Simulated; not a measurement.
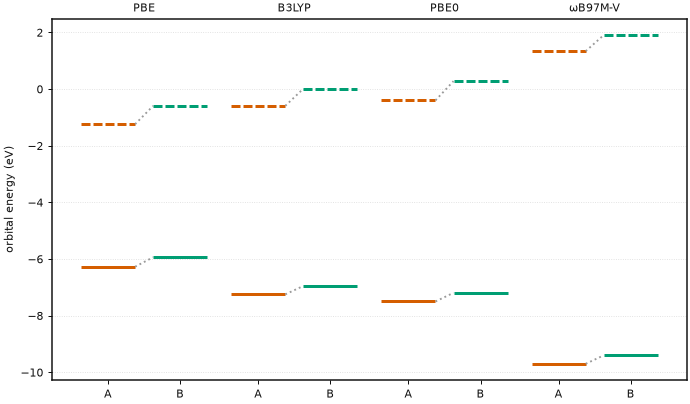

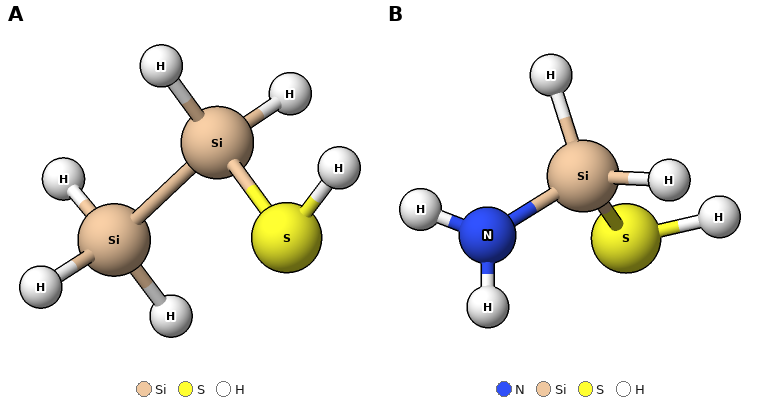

One change: A, Si₂H₆S (SMILES [SiH3][SiH2]S), becomes B, SiNH₅S (SMILES N[SiH2]S). SiH₃ on Si is replaced by NH₂. HOMO (solid) and LUMO (dashed) computed in def2-TZVPP at PBE0-D4/def2-TZVP geometries, both minima by their frequencies, gas phase. Empty levels above zero depend strongly on the basis.

What does the change do to HOMO and LUMO?

Answer. PBE: the HOMO rises by 0.33 eV, the LUMO rises by 0.65 eV, and the separation goes from 5.03 to 5.34 eV. B3LYP: the HOMO rises by 0.30 eV, the LUMO rises by 0.60 eV, and the separation goes from 6.66 to 6.96 eV. PBE0: the HOMO rises by 0.31 eV, the LUMO rises by 0.68 eV, and the separation goes from 7.10 to 7.47 eV. ωB97M-V: the HOMO rises by 0.30 eV, the LUMO rises by 0.57 eV, and the separation goes from 11.04 to 11.31 eV.

Do the functionals agree on the effect?

Answer. They agree on the direction for both levels; the HOMO shift lies between 0.30 and 0.33 eV and the LUMO shift between 0.57 and 0.68 eV, while the separations themselves differ by up to 6.0 eV between functionals.
